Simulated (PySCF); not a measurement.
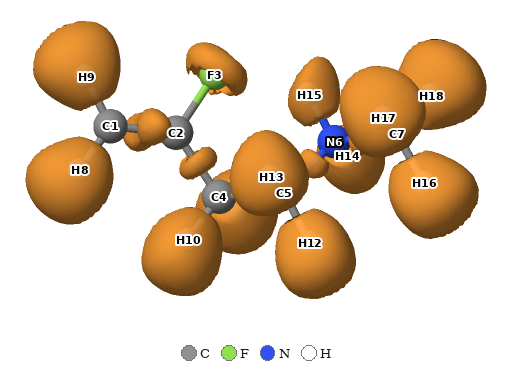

C₅H₁₁FN (charge +1). Isosurface of the electron localisation function at 0.85 (orange), seen across its widest extent. Core shells and regions of very low density are left out.

Geometry: GFN2-xTB.

All numbers below come from PBE0/pcSseg-1, SCF density, gas phase, non-relativistic (PySCF).

```xyz
18

C     3.0453   -0.0199    0.5191
C     1.7475   -0.1663    0.6624
F     1.0788    0.5708    1.6098
C     0.8065   -1.0694   -0.0813
C    -0.3813   -0.3139   -0.6819
N    -1.2993    0.1878    0.3765
C    -2.4423    0.9560   -0.1488
H     3.5886   -0.5807   -0.2167
H     3.6008    0.6593    1.1405
H     1.3591   -1.5540   -0.8845
H     0.4464   -1.8529    0.5930
H    -0.9465   -0.9720   -1.3448
H    -0.0269    0.5426   -1.2600
H    -1.6429   -0.6108    0.9247
H    -0.7494    0.7745    1.0257
H    -3.0415    0.3311   -0.8086
H    -2.0834    1.8164   -0.7102
H    -3.0682    1.3078    0.6683
```

What do the ELF domains correspond to?

The ELF exceeds this value in three regions between bonded C–C atoms (shared pairs), two regions between bonded C–N atoms (shared pairs), eleven regions around hydrogen nuclei and one region wrapped around F (its lone pairs, merged into a ring or cap).

Values along some short contacts:
C–C (1.31 Å): the ELF peaks at about 0.95 between the atoms: a short, multiple covalent bond. C–F (1.37 Å): the ELF peaks at about 0.85 between the atoms (a polar covalent bond).

Timing: the PBE0/pcSseg-1 NMR shielding run behind this (18 atoms in its input) needed 38 s of wall time on one thread of Intel Xeon at 2.7 GHz, with a peak memory of 0.75 GiB. The host was shared with other jobs, which can slow a run.
